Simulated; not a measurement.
# Thickness series of a TiC/WS2/TiC junction, part 2 of 5

Aim: the conductance of TiC/WS2/TiC junctions as the barrier thickens. Both electrodes are TiC rock salt(111); the barrier is WS2 2H layers (two layers in the relaxed core). In the first transport cell, after relaxation, the nearest pair of electrode and barrier is C–S at 3.23 Å, at a slant, too long for a bond, at the lower face and C–S at 3.22 Å, at a slant, too long for a bond, at the upper one. A gap without bonds adds to the barrier. All share a net of side 3.17 Å, which strains the lower electrode by +3.5 % and the barrier by +0.0 %, against typed lattice constants near PBE's. The first steps treat the bulk electrodes alone.

PBE+D3(BJ) DFT, plane waves, PAW files (the session's first sound run).

So far: The starting structure; Layer spacing of the electrode.

### 3. Relaxation

System of this step: TiC/WS2/TiC. The cell holds 14 atoms: 4 Ti, 4 C, 4 S and 2 W. Cell: a = 3.170 Å, b = 3.170 Å, c = 38.454 Å, α = 90.0°, β = 90.0°, γ = 120.0°. Vacuum lies along c.

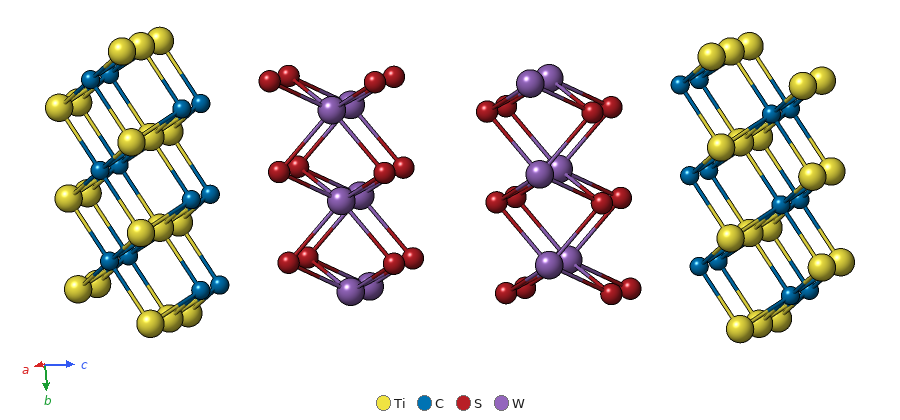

The cell of this step (titanium yellow, carbon blue, sulfur red, tungsten purple). 2×3×1 cells are drawn. Some periodic images of atoms are drawn too.

Tunnelling depends exponentially on distance, so the interfaces are relaxed first. A short slab in vacuum serves: only the barrier and the layers next to it are taken over, and later cells can add or drop layers in the barrier's middle. The dipole correction removes the field that unlike faces would set up across the vacuum. Dispersion is added because the sheets are held by van der Waals forces.

input.yaml reads:

```yaml
crystal:
  lattice:
    - [3.17, 0.0, 0.0]
    - [-1.585, 2.74530053, 0.0]
    - [0.0, 0.0, 38.4542082553]
  atoms:
    - { symbol: Ti, position: [0.33333333, 0.66666667, 0.2080396493] }
    - { symbol: C, position: [0.66666667, 0.33333333, 0.2397405935] }
    - { symbol: Ti, position: [0.0, 0.0, 0.2714415377] }
    - { symbol: C, position: [0.33333333, 0.66666667, 0.3031424818] }
    - { symbol: S, position: [0.66666667, 0.33333333, 0.3785568547] }
    - { symbol: W, position: [0.33333333, 0.66666667, 0.4193846359] }
    - { symbol: S, position: [0.66666667, 0.33333333, 0.4602124171] }
    - { symbol: S, position: [0.33333333, 0.66666667, 0.5397875829] }
    - { symbol: W, position: [0.66666667, 0.33333333, 0.5806153641] }
    - { symbol: S, position: [0.33333333, 0.66666667, 0.6214431453] }
    - { symbol: C, position: [0.66666667, 0.33333333, 0.6968575182] }
    - { symbol: Ti, position: [0.0, 0.0, 0.7285584623] }
    - { symbol: C, position: [0.33333333, 0.66666667, 0.7602594065] }
    - { symbol: Ti, position: [0.66666667, 0.33333333, 0.7919603507] }
kpoints:
  mp_grid: { grid: [8, 8, 1] }
scf:
  occupations: { method: fermi_dirac, width: 0.1 }
  max_iter: 150
hamiltonian:
  xc: pbe
  dispersion: d3bj
efield:
  axis: 3
  dipole_correction: true
relax:
  f_tol: 0.04
  max_steps: 60
output:
  forces: true
```

The run is started by

```
dft run input.yaml --threads 4 --pin off --max-ram 10240MiB --backend cpu --events-out ev --progress --plain --runs-dir out
```

Numbers of over 12 decimals in the logs are rounded to 6 here.

The program printed:

```text
[...]
Crystal: 14 atoms, lattice volume = 334.652 Å³
Basis set: ecut = 420 eV, 6513 PW (Γ), exchange–correlation on 48×48×540 points (8 copies of the dense FFT grid, shifted against one another)
Bands: 72, of which v1, the nominal top of the filled ones, is band 58 counted from 1 (57 counted from 0)
Symmetry: 6 space group operations
k-points: 10 of 64 (time reversal used)
[...]
SCF iter   1: F=—  HF=-35384.690110 eV  |F-HF|=—  |Δ(HF+E_count)|=         —  Δρ=4.54e-3  dr2=2.54e-1  ethr=1.77e-3  p=0.000 e·Å  D=9.53e-14 V/Å  ΔV_dip=-0.00 eV  dr2_dipole=8.04e-7  V_vac-E_F(+/−)=4.40/4.40 eV  ⟨swp⟩=7.2  Hψ=2970  notcnv=0
efield: sawtooth ramp at fractional position 0.9500 (placed from the atoms, in the widest stretch of the axis that holds none; the zero of the levels goes with the place), width 0.1000; the density the first Hamiltonian is built on has a dipole p = 0.000 e·Å; the dipole correction subtracts the counter field D = 9.53e-14 V/Å, which shifts the + side's vacuum level by -0.00 eV against the − side's; the planar-averaged density in the ramp window peaks in size at 6.3e-5 e/Å³
[...]
SCF iter   2: F=—  HF=-35384.715391 eV  |F-HF|=—  |Δ(HF+E_count)|=   2.53e-2  Δρ=3.13e-3  dr2=1.10e0  ethr=2.19e-4  p=-0.000 e·Å  D=-2.36e-5 V/Å  ΔV_dip=0.00 eV  dr2_dipole=1.97e-5  V_vac-E_F(+/−)=4.31/4.31 eV  ⟨swp⟩=2.0  Hψ=1098  notcnv=0  recentre
[...]
SCF iter   8: F=-35384.692562 eV  HF=-35384.692575 eV  |F-HF|=1.29e-5  |Δ(HF+E_count)|=   9.08e-6  Δρ=3.14e-5  dr2=1.68e-5  ethr=3.45e-8  p=-0.000 e·Å  D=-1.11e-7 V/Å  ΔV_dip=0.00 eV  dr2_dipole=1.67e-8  V_vac-E_F(+/−)=4.32/4.32 eV  ⟨swp⟩=5.0  Hψ=2431  notcnv=0
WARN: efield: at this solve's end the planar-averaged density reaches 2.49e-5 e/Å³ inside the ramp window [0.9240, 0.0760] (bound 1e-5 e/Å³); by the running means of the window's planes the mean density over a ramp is at most 2.01e-5 e/Å³, which is held to the bound (the quickstart, § The vacuum guard, A window that rings); the window's nearer edge stands 5.08 Å from this solve's nearest atom along the axis. Its work [...]
SCF 1 converged in 8 iterations: F = -35384.692562 eV  dr2 = 1.68e-5
[...]
relax step   1: F+E_penalty+E_count = -35384.69256229 eV  Δ(F+E_penalty+E_count) = +0.000e0 eV  max|allowed force component| = 1.834e0 eV/Å  Δτ_max = 0.0000 Å  (8 SCF iters, dr2 threshold 4.00e-5 eV, accepted)
[...]
SCF iter   1: F=—  HF=-35386.336064 eV  |F-HF|=—  |Δ(HF+E_count)|=         —  Δρ=2.79e-2  dr2=2.87e1  ethr=3.10e-3  p=-0.000 e·Å  D=-1.11e-7 V/Å  ΔV_dip=0.00 eV  dr2_dipole=6.05e-9  V_vac-E_F(+/−)=4.44/4.44 eV  ⟨swp⟩=5.2  Hψ=1850  notcnv=0
efield: sawtooth ramp at fractional position 0.9500 (handed on by an earlier solve), width 0.1000; the density the first Hamiltonian is built on has a dipole p = -0.000 e·Å; the dipole correction subtracts the counter field D = -1.11e-7 V/Å, which shifts the + side's vacuum level by +0.00 eV against the − side's; the planar-averaged density in the ramp window peaks in size at 2.0e-5 e/Å³
[...]
SCF iter   2: F=—  HF=-35388.548903 eV  |F-HF|=—  |Δ(HF+E_count)|=    2.21e0  Δρ=6.38e-2  dr2=1.59e2  ethr=3.10e-3  p=0.000 e·Å  D=2.56e-6 V/Å  ΔV_dip=-0.00 eV  dr2_dipole=5.88e-8  V_vac-E_F(+/−)=3.11/3.11 eV  ⟨swp⟩=3.1  Hψ=1347  notcnv=0  defer=1  recentre
[...]
SCF iter   9: F=-35385.652651 eV  HF=-35385.652666 eV  |F-HF|=1.51e-5  |Δ(HF+E_count)|=   5.69e-6  Δρ=4.89e-5  dr2=2.60e-5  ethr=8.62e-8  p=0.000 e·Å  D=1.28e-7 V/Å  ΔV_dip=-0.00 eV  dr2_dipole=9.89e-11  V_vac-E_F(+/−)=4.18/4.18 eV  ⟨swp⟩=3.3  Hψ=2606  notcnv=0
[...]
SCF 2 converged in 9 iterations: F = -35385.652651 eV  dr2 = 2.60e-5
[...]
relax step   2: F+E_penalty+E_count = -35385.65265125 eV  Δ(F+E_penalty+E_count) = -9.601e-1 eV  max|allowed force component| = 2.265e0 eV/Å  Δτ_max = 0.1902 Å  (9 SCF iters, dr2 threshold 1.00e-4 eV, accepted)
SCF iter   1: F=—  HF=-35387.955361 eV  |F-HF|=—  |Δ(HF+E_count)|=         —  Δρ=3.26e-2  dr2=1.72e1  ethr=3.10e-3  p=0.000 e·Å  D=1.28e-7 V/Å  ΔV_dip=-0.00 eV  dr2_dipole=2.03e-7  V_vac-E_F(+/−)=4.29/4.29 eV  ⟨swp⟩=5.4  Hψ=2091  notcnv=0
[...]
SCF iter  10: F=-35386.962261 eV  HF=-35386.962274 eV  |F-HF|=1.29e-5  |Δ(HF+E_count)|=   1.44e-5  Δρ=4.59e-5  dr2=2.08e-5  ethr=8.62e-8  p=-0.000 e·Å  D=-9.17e-7 V/Å  ΔV_dip=0.00 eV  dr2_dipole=6.60e-10  V_vac-E_F(+/−)=3.80/3.80 eV  ⟨swp⟩=3.2  Hψ=2630  notcnv=0
[...]
SCF 3 converged in 10 iterations: F = -35386.962261 eV  dr2 = 2.08e-5
relax step   3: F+E_penalty+E_count = -35386.96226129 eV  Δ(F+E_penalty+E_count) = -1.310e0 eV  max|allowed force component| = 6.777e-1 eV/Å  Δτ_max = 0.1939 Å  (10 SCF iters, dr2 threshold 1.00e-4 eV, accepted)
[...]
relax step   4: F+E_penalty+E_count = -35387.03555898 eV  Δ(F+E_penalty+E_count) = -7.330e-2 eV  max|allowed force component| = 1.655e-1 eV/Å  Δτ_max = 0.1910 Å  (9 SCF iters, dr2 threshold 4.11e-5 eV, accepted)
[...]
relax step   5: F+E_penalty+E_count = -35387.07025707 eV  Δ(F+E_penalty+E_count) = -3.470e-2 eV  max|allowed force component| = 8.336e-2 eV/Å  Δτ_max = 0.1950 Å  (12 SCF iters, dr2 threshold 1.71e-6 eV, accepted)
[...]
relax step   6: F+E_penalty+E_count = -35387.08961110 eV  Δ(F+E_penalty+E_count) = -1.935e-2 eV  max|allowed force component| = 1.021e-1 eV/Å  Δτ_max = 0.1953 Å  (14 SCF iters, accepted)
[...]
relax step   7: F+E_penalty+E_count = -35387.09259492 eV  Δ(F+E_penalty+E_count) = -2.984e-3 eV  max|allowed force component| = 5.201e-2 eV/Å  Δτ_max = 0.0955 Å  (10 SCF iters, dr2 threshold 2.65e-6 eV, accepted)
[...]
SCF iter   9: F=-35387.094704 eV  HF=-35387.094704 eV  |F-HF|=3.72e-8  |Δ(HF+E_count)|=   2.10e-9  Δρ=3.02e-6  dr2=9.20e-8  ethr=8.62e-11  p=-0.000 e·Å  D=-2.01e-7 V/Å  ΔV_dip=0.00 eV  dr2_dipole=3.76e-9  V_vac-E_F(+/−)=3.74/3.74 eV  ⟨swp⟩=3.9  Hψ=2980  notcnv=0
SCF 8 converged in 9 iterations: F = -35387.094704 eV  dr2 = 9.20e-8
relax step   8: F+E_penalty+E_count = -35387.09470404 eV  Δ(F+E_penalty+E_count) = -2.109e-3 eV  max|allowed force component| = 3.544e-3 eV/Å  Δτ_max = 0.0224 Å  (9 SCF iters, accepted)
SCF converged after 9 iterations
Free energy (F): -35387.094704 eV
[...]
Internal energy: -35386.978401 eV  (E = F + TS)
E sigma→0 (E₀):  -35387.036552 eV
Entropy (-TS):   -0.116303 eV (-8.307 meV/atom)
Fermi energy:    5.642895 eV
Dipole field:    D = 0.000064 V/Å  (p = 0.000118 e·Å, saw-weighted, corrected)
Work function:   Φ+ = 3.7335 eV   Φ− = 3.7359 eV
Levels:          The Fermi level and band energies are counted from a zero that moves with the ramp; work functions are not
[...]
--- Forces (eV/Å), atoms counted from 1 ---
  atom   1  Ti     0.00000000     0.00000000    -0.00205133
  atom   2  C      0.00000000     0.00000000    -0.00233022
  atom   3  Ti     0.00000000    -0.00000000    -0.00308807
  atom   4  C      0.00000000     0.00000000    -0.00075328
  atom   5  S     -0.00000000     0.00000000     0.00043693
  atom   6  W      0.00000000     0.00000000     0.00182757
  atom   7  S     -0.00000000     0.00000000     0.00347667
  atom   8  S     -0.00000000    -0.00000000    -0.00355934
  atom   9  W      0.00000000     0.00000000    -0.00189833
  atom  10  S      0.00000000     0.00000000    -0.00040321
  atom  11  C      0.00000000     0.00000000     0.00079650
  atom  12  Ti     0.00000000     0.00000000     0.00312343
  atom  13  C      0.00000000     0.00000000     0.00228775
  atom  14  Ti    -0.00000000     0.00000000     0.00191915
  max |Σ_I F_I| component: 2.16e-4 eV/Å
--- Relaxed structure (8 steps of the walk, 8 accepted, 0 SCFs on fresh bases) ---
  F+E_penalty+E_count = -35387.09470404 eV   max|allowed force component| = 3.544e-3 eV/Å
  atoms:
    - { symbol: Ti, position: [0.333333, 0.666667, 0.233550] }
    - { symbol: C, position: [0.666667, 0.333333, 0.252971] }
    - { symbol: Ti, position: [0, 0, 0.294244] }
    - { symbol: C, position: [0.333333, 0.666667, 0.311574] }
    - { symbol: S, position: [0.666667, 0.333333, 0.380628] }
    - { symbol: W, position: [0.333333, 0.666667, 0.421359] }
    - { symbol: S, position: [0.666667, 0.333333, 0.462181] }
    - { symbol: S, position: [0.333333, 0.666667, 0.537822] }
    - { symbol: W, position: [0.666667, 0.333333, 0.578644] }
    - { symbol: S, position: [0.333333, 0.666667, 0.619375] }
    - { symbol: C, position: [0.666667, 0.333333, 0.688423] }
    - { symbol: Ti, position: [0, 0, 0.705754] }
    - { symbol: C, position: [0.333333, 0.666667, 0.747026] }
    - { symbol: Ti, position: [0.666667, 0.333333, 0.766448] }
```

It took 55 s on 4 threads of Arm Neoverse V1, shared host; peak memory 0.92 GiB.

Step by step:

```tsv
step	energy less that of the first step (eV)	largest force component (eV/Å)
1	0.0000	1.8341
2	-0.9601	2.2648
3	-2.2697	0.6777
4	-2.3430	0.1655
5	-2.3777	0.0834
6	-2.3970	0.1021
7	-2.4000	0.0520
8	-2.4021	0.0035
```

Forces are held to the 6 operations that the run works with; a distortion that breaks them can't arise in this run.

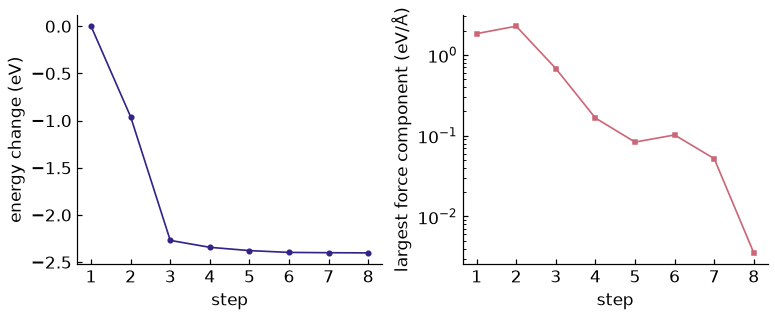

Energy and largest force along the relaxation.

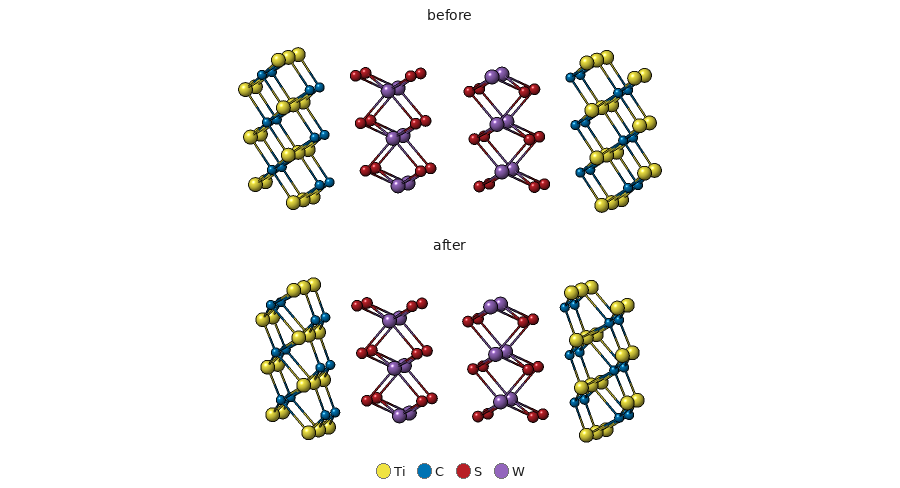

Before and after, at one scale.

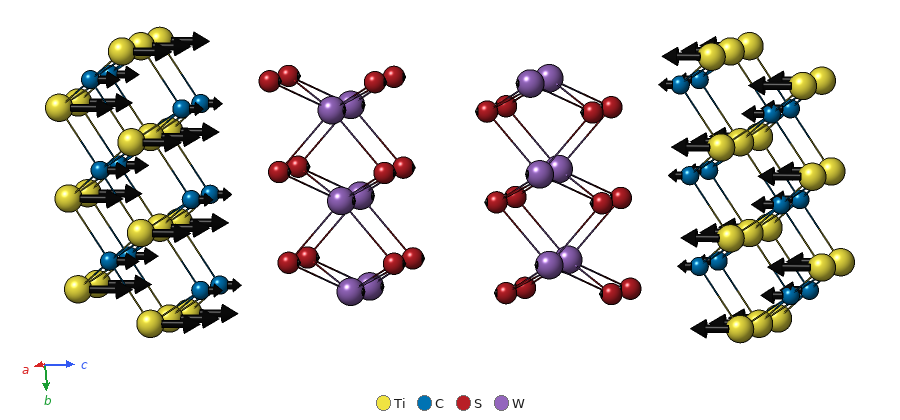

Displacements in the relaxation, exaggerated; the longest in the cell stands for 0.98 Å. 2×3×1 cells are drawn. Some periodic images of atoms are drawn too.

The atoms that moved most (Å):

```tsv
atom	dx	dy	dz	length
Ti14	0.000	0.000	-0.981	0.981
Ti1	0.000	0.000	0.981	0.981
Ti12	0.000	0.000	-0.877	0.877
Ti3	0.000	0.000	0.877	0.877
C13	0.000	0.000	-0.509	0.509
C2	0.000	0.000	0.509	0.509
C11	0.000	0.000	-0.324	0.324
C4	0.000	0.000	0.324	0.324
```

Numbers from this step:

```yaml
free_energy: -35387.0947 eV
fermi_energy: 5.643 eV
```

The largest force component on a free atom ends at 0.0035 eV/Å. At one or more of this run's solves the program warned of density in the dipole ramp over its bound, where dipole, forces and levels can be off.

(Part 2 of 5 ends here.)

[Logs are printed without paths, hosts, clocks, repeated set-up lines and the standing remarks that a program may print on its own settings, such as how far it seeks lower states.]

[Hosts, paths, dates, database ids (printed as entryN), source tags and the programs' standing remarks are cut or masked in the printed files.]
